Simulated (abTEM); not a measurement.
# Simulated microscope pictures of CaSi₂ along [100]

CaSi₂, trigonal, space group P3̄m1 (No. 164), with a = 3.904 Å and c = 4.920 Å. Multislice simulation (abTEM) with 300 keV electrons focused to a probe of 18 mrad half-angle, through 39 Å of crystal along [100], with the atoms at rest. The potential is that of free atoms plus the change by bonding from a density by PBE in GPAW (a 450 eV cutoff and 7 × 7 × 5 k-points). The annular bright-field detector collects from 9 to 18 mrad. Columns that are equal by symmetry are averaged. Symbols in the lower left quarter mark the atom columns.

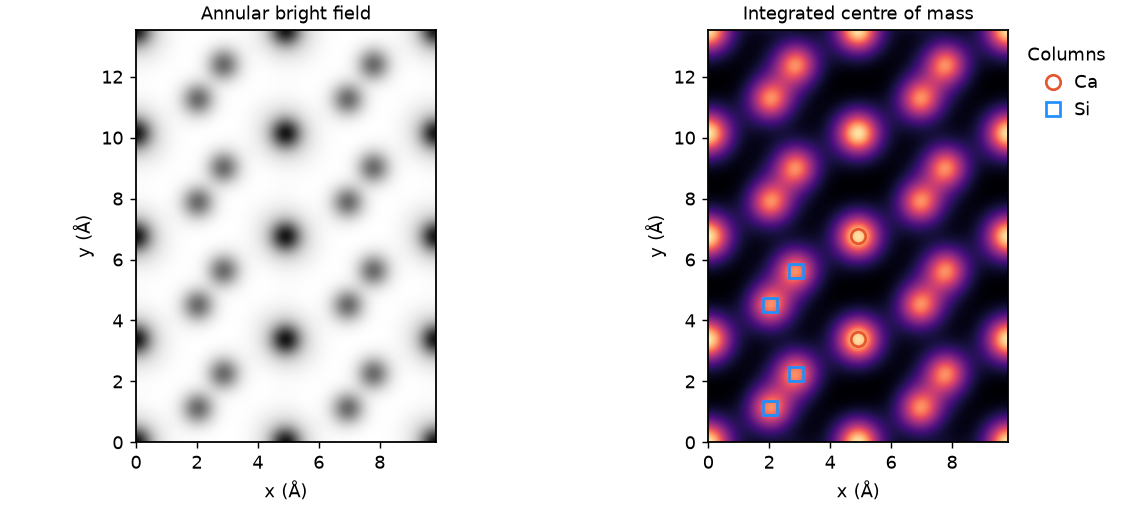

In the annular bright field atoms are dark: the Ca column lies about 36 % under the open gap and Si about 22 %. The integrated centre-of-mass signal is built from the deflection of the beam and is bright on the atoms; here the Ca column is the brightest and Si the faintest of the columns.

The structure is taken as given: this run doesn't tell whether it is the form that the compound takes at room conditions.

Measured cost: 68 s on 1 thread of Intel Xeon at 2.80GHz (Skylake/Cascade Lake), shared host (abTEM, STEM image, CaSi2).
